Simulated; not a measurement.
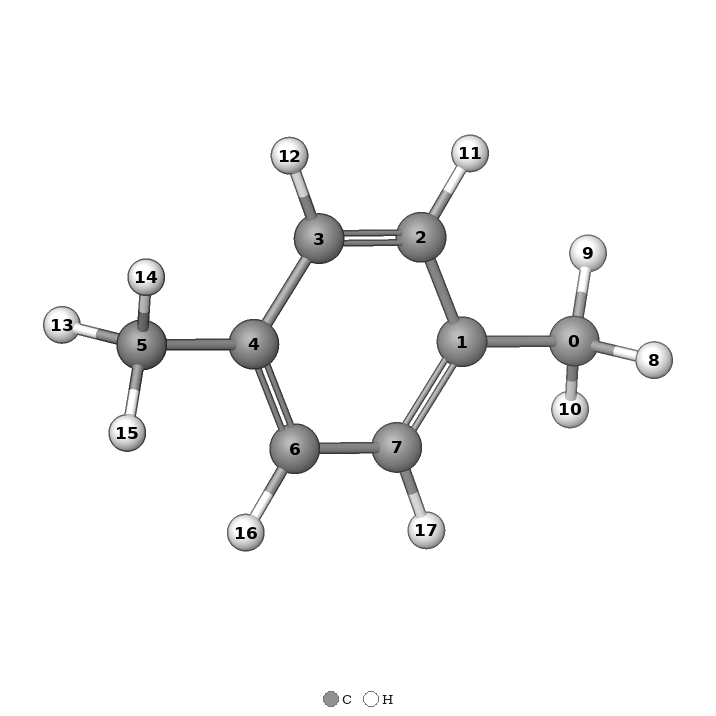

The structure as it stands in the input. Atoms are numbered from 0, in the order of the input.

Input file:

```yaml
crystal:
  periodic: [false, false, false]
  atoms:
    - {symbol: C, position_ang: [1.643478, -2.306595, -0.671220]}
    - {symbol: C, position_ang: [0.790102, -1.120485, -0.340011]}
    - {symbol: C, position_ang: [1.205156, 0.171961, -0.643703]}
    - {symbol: C, position_ang: [0.431140, 1.270997, -0.308276]}
    - {symbol: C, position_ang: [-0.790260, 1.120342, 0.340112]}
    - {symbol: C, position_ang: [-1.643446, 2.306626, 0.671188]}
    - {symbol: C, position_ang: [-1.205282, -0.172013, 0.643784]}
    - {symbol: C, position_ang: [-0.431209, -1.271126, 0.308337]}
    - {symbol: H, position_ang: [2.328920, -2.539438, 0.149942]}
    - {symbol: H, position_ang: [2.250571, -2.124254, -1.560061]}
    - {symbol: H, position_ang: [1.036318, -3.196010, -0.850458]}
    - {symbol: H, position_ang: [2.153247, 0.321398, -1.151043]}
    - {symbol: H, position_ang: [0.782647, 2.267577, -0.557040]}
    - {symbol: H, position_ang: [-2.321016, 2.546383, -0.154505]}
    - {symbol: H, position_ang: [-1.035606, 3.193382, 0.861155]}
    - {symbol: H, position_ang: [-2.258671, 2.120406, 1.553575]}
    - {symbol: H, position_ang: [-2.153360, -0.321452, 1.151135]}
    - {symbol: H, position_ang: [-0.782729, -2.267700, 0.557079]}
basis:
  gaussian: {orbitals: def2-SVP}
hamiltonian: {xc: {name: BLYP}, dispersion: d3bjatm}
md: {timestep: 2 fs, n_steps: 50, ensemble: nvt_nose_hoover, temperature: 1500, initial_velocities: maxwell_boltzmann, seed: 268}
```

Command:

```sh
dft run in.yaml --threads 2 --pin off --events-out ev --progress --plain --max-ram 32768MiB --backend cpu
```

What the program printed (its end):

```
mean field -8446.83862833 eV, -310.4155941182 hartree, gradient 1.5e-5 eV, S^2 0.000000; 1 other end points of the search recorded, 0 dependent functions left out
the calculation of the forces begins
reference -8446.83900049 eV, -310.4156077949 hartree; 29, 29 occupied and 133, 133 virtual orbitals, 1844 factors
md step    50: t =   100.00 fs  T =  1101.3 K  F+E_penalty+E_count = -8447.78916507 eV  E_kin = 2.277616 eV  conserved = -8446.28463895 eV  (53 SCF iters, 7 dispersion substeps)
Total energy: -8447.78953723 eV, -310.4505393758 hartree
Atom 0 at     1.812089    -2.399835    -0.760510 Å, force     3.843081     5.875822     0.696925 eV/Å
Atom 1 at     0.842819    -1.217437    -0.313845 Å, force    -1.579267     1.261448    -1.100164 eV/Å
Atom 2 at     1.001557     0.119158    -0.887155 Å, force    -0.263069    -1.744853     1.623294 eV/Å
Atom 3 at     0.346875     1.255497    -0.404068 Å, force     0.240787     0.468320    -0.339766 eV/Å
Atom 4 at    -0.812818     1.205209     0.391699 Å, force     0.394214    -1.492118     0.440530 eV/Å
Atom 5 at    -1.669598     2.432795     0.638630 Å, force     4.481350     1.587565    -0.287481 eV/Å
Atom 6 at    -1.185931    -0.132373     0.858551 Å, force     0.840513     0.379159    -1.027298 eV/Å
Atom 7 at    -0.386223    -1.314535     0.518248 Å, force     1.460243     1.388653    -0.338625 eV/Å
Atom 8 at     1.366380    -3.312722    -0.753805 Å, force    -1.329357    -3.423999     0.183879 eV/Å
Atom 9 at     2.824809    -2.292187    -0.034524 Å, force    -2.474813    -0.791085    -1.242421 eV/Å
Atom 10 at     2.370843    -2.165341    -1.779142 Å, force    -1.465872    -0.374800     1.359820 eV/Å
Atom 11 at     1.570606     0.389523    -1.750189 Å, force     1.508544    -0.516713    -0.699903 eV/Å
Atom 12 at     0.885221     2.174661    -0.755760 Å, force    -1.140849     0.038470     0.137296 eV/Å
Atom 13 at    -1.554590     2.898820     1.644249 Å, force     0.856578     0.207879    -0.039733 eV/Å
Atom 14 at    -2.609355     2.137240     0.768340 Å, force    -5.067648    -1.371977    -0.287230 eV/Å
Atom 15 at    -1.512966     3.224020    -0.169894 Å, force    -0.388272    -0.745698     0.815252 eV/Å
Atom 16 at    -2.147656    -0.124916     1.429816 Å, force     0.548245    -0.729068    -0.157436 eV/Å
Atom 17 at    -0.586376    -2.318392     0.908104 Å, force    -0.464410    -0.017004     0.263060 eV/Å
Dipole moment:     0.003419     0.019389    -0.028606 e Å
```

Self-consistency was reached.

Run time: the calculation behind this (18 atoms in its input) took 2.4 min of wall time on 2 threads of AMD EPYC 7R13. The host was shared, and the program was a development build.
